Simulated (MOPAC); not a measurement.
# PM7 run of C2HClF4 (1,1,1,2-tetrafluorochloroethane)

Aim: the vertical ionisation energy of C2HClF4 (1,1,1,2-tetrafluorochloroethane) at PM7, from 2 runs. 

The calculation is run with MOPAC 23.2.5.

3 further runs of the same task are left out: 3 set aside as unsound or not needed.

**1. The system as given**

The species is C2HClF4 (8 atoms), meant as a singlet with charge 0. As SMILES, `FC(Cl)C(F)(F)F`. The shape was relaxed beforehand at PM7.

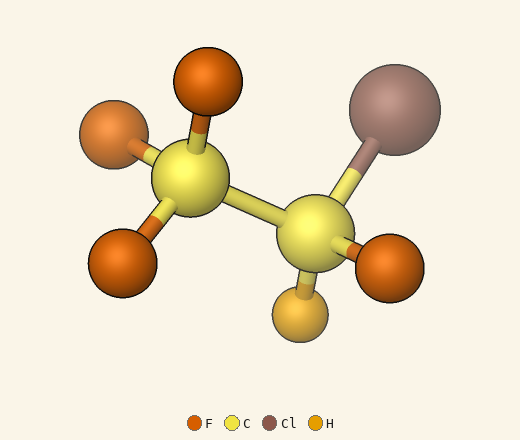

The structure, seen from a chosen angle (fluorine orange, carbon yellow, chlorine brown, hydrogen amber).

**2. The harmonic vibrations at PM7**

Contents of c2hclf4.mop:

```
THERMO(298,398,100) FORCE PM7 AUX(PRECISION=9) THREADS=1


F     -0.969185 +1    -1.017901 +1     1.083573 +1
C     -0.057656 +1    -0.792615 +1     0.127645 +1
Cl     1.518431 +1    -1.165023 +1     0.820401 +1
C     -0.068956 +1     0.718021 +1    -0.216294 +1
F      0.860953 +1     1.041216 +1    -1.110001 +1
F      0.145010 +1     1.503812 +1     0.831297 +1
F     -1.223275 +1     1.117792 +1    -0.739799 +1
H     -0.231191 +1    -1.454008 +1    -0.762875 +1
```

Command:

```sh
$ mopac c2hclf4.mop
```

c2hclf4.out, cut to the lines that bear on the results:

```text
MOPAC v23.2.5
PM7 CALCULATION RESULTS
[...]
           Empirical Formula: C2 H F4 Cl  =     8 atoms
      MOLECULAR POINT GROUP   :   C1
[...]
 DIPOLE           X         Y         Z       TOTAL
 POINT-CHG.     0.521    -0.306     2.119     2.204
 HYBRID        -0.194    -0.235    -0.368     0.478
 SUM            0.327    -0.541     1.751     1.862
          GRADIENT NORM =   0.00902
[...]
          ZERO POINT ENERGY      22.194 KCAL/MOL
[...]
 FREQUENCY            45.84         C 2 -- H 8         +15.1% (431.9%)     95.7%
[...]
 FREQUENCY           169.72         C 2 -- C 4         +15.3% (143.9%)      0.7%
[...]
 FREQUENCY          1416.72         F 1 -- C 2         +38.3% ( 97.6%)     99.6%
[...]
 FREQUENCY          1500.26         C 4 -- F 7         +28.4% ( 88.0%)     84.6%
[...]
 FREQUENCY          1517.25         C 4 -- F 6         +30.2% ( 89.9%)     93.5%
[...]
 FREQUENCY          2618.88         C 2 -- H 8         +97.6% ( 99.9%)    100.0%
[...]
   TEMP. (K)   PARTITION FUNCTION   H.O.F.    ENTHALPY  HEAT CAPACITY ENTROPY
                                   KCAL/MOL   CAL/MOLE    CAL/K/MOL  CAL/K/MOL
 298.00  VIB.     0.3510D+02                  2452.2874    15.9582    15.3003
         ROT.     0.3009D+06                   888.2803     2.9808    28.0483
         INT.     0.1056D+08                  3340.5677    18.9390    43.3486
         TRA.     0.1541D+28                  1480.4672     4.9680    40.6428
         TOT.                     -216.904    4821.0349    23.9070    83.9914
 298.00  VIB.     0.3510D+02                  2452.2874    15.9582    15.3003
         ROT.     0.3009D+06                   888.2803     2.9808    28.0483
[...]
           FORCE CONSTANT IN CARTESIAN COORDINATES (Millidynes/A)
    ATOM   CHEMICAL       X               Y               Z
   NUMBER   SYMBOL  FORCE CONSTANT  FORCE CONSTANT  FORCE CONSTANT
      1       F        9.273766        0.776415        0.771649
      2       C        9.879219        5.139414        6.189414
      3      Cl        0.753111        3.533492        0.388421
      4       C       11.312351       10.987326        9.608263
      5       F        9.419321        0.827520        0.886370
      6       F        1.909920        2.642873        6.646847
      7       F        1.386572        8.814605        0.866356
      8       H        1.245921        1.323799        2.841439
[...]
 * JOB ENDED NORMALLY *
[...]
```

Run time: 0.24 s. Hardware: 1 thread of Intel Xeon Platinum 8488C (Sapphire Rapids), shared host.

**3. The doublet cation: a single-point energy at PM7**

Contents of mol.mop:

```
PM7 CHARGE=1 1SCF DISP AUX(PRECISION=6) T=10M THREADS=1
C2HClF4 energy

F -0.969185 1 -1.017901 1 1.083573 1
C -0.057656 1 -0.792615 1 0.127645 1
Cl 1.518431 1 -1.165023 1 0.820401 1
C -0.068956 1 0.718021 1 -0.216294 1
F 0.860953 1 1.041216 1 -1.110001 1
F 0.145010 1 1.503812 1 0.831297 1
F -1.223275 1 1.117792 1 -0.739799 1
H -0.231191 1 -1.454008 1 -0.762875 1
```

Command:

```sh
$ mopac mol.mop
```

mol.out, cut to the lines that bear on the results:

```text
MOPAC v23.2.5
PM7 CALCULATION RESULTS
[...]
           Empirical Formula: C2 H F4 Cl  =     8 atoms
      MOLECULAR POINT GROUP   :   C1
[...]
     SCF FIELD WAS ACHIEVED
[...]
                              SUM =         51.20387 KCAL/MOL = FINAL HEAT OF FORMATION
          TOTAL ENERGY            =      -2377.85385 EV
          ELECTRONIC ENERGY       =      -7083.03307 EV
          CORE-CORE REPULSION     =       4705.17922 EV
          COSMO AREA              =        121.75 SQUARE ANGSTROMS
          COSMO VOLUME            =        112.53 CUBIC ANGSTROMS
          IONIZATION POTENTIAL    =         18.857824 EV
          ALPHA SOMO LUMO (EV)    =        -18.858 -7.547
          BETA  SOMO LUMO (EV)    =        -18.910-11.340
          NO. OF ALPHA ELECTRONS  =         22
          NO. OF BETA  ELECTRONS  =         21
          MOLECULAR WEIGHT        =        136.4765         POINT GROUP:  C1
[...]
              NET ATOMIC CHARGES AND DIPOLE CONTRIBUTIONS
  ATOM NO.   TYPE          CHARGE      No. of ELECS.   s-Pop       p-Pop       d-Pop
    1          F          -0.035927        7.0359     1.97069     5.06524
    2          C          -0.110451        4.1105     1.19728     2.91317
    3         Cl           0.762365        6.2376     1.98355     4.24251     0.01158
    4          C           0.436927        3.5631     1.15579     2.40728
    5          F          -0.125645        7.1256     1.96944     5.15621
    6          F          -0.117489        7.1175     1.96921     5.14828
    7          F          -0.072839        7.0728     1.97093     5.10191
    8          H           0.263058        0.7369     0.73694
 DIPOLE           X         Y         Z       TOTAL
 POINT-CHG.     4.108    -6.100     0.789     7.397
 HYBRID        -0.231     0.041     0.177     0.294
 SUM            3.877    -6.059     0.965     7.258
[...]
                    (S**2)  =    0.751646
[...]
 * JOB ENDED NORMALLY *
[...]
```

It took 0.06 s on 1 thread of Intel Xeon Platinum 8488C (Sapphire Rapids), shared host.

**4. Results**

Level: PM7.

```
                                          quantity            value
                     run 2, PM7: heat of formation  -216.9 kcal/mol
            run 2, PM7: lowest harmonic wavenumber          46 cm⁻¹
           run 2, PM7: highest harmonic wavenumber        2619 cm⁻¹
                     run 2, PM7: zero-point energy      92.9 kJ/mol
                      doublet cation: total energy     -87.38452 Eh
        doublet cation: HOMO energy (over α and β)        -18.86 eV
                 doublet cation: dispersion energy     -1.64 kJ/mol
                 doublet cation: heat of formation    51.2 kcal/mol
                              doublet cation: ⟨S²⟩            0.752
vertical ionisation energy (to the doublet cation)        11.626 eV
```

Removing an electron at fixed nuclei costs 11.63 eV (268 kcal/mol). All 18 modes (run 2, PM7) are real, so the shape is a minimum at this level.
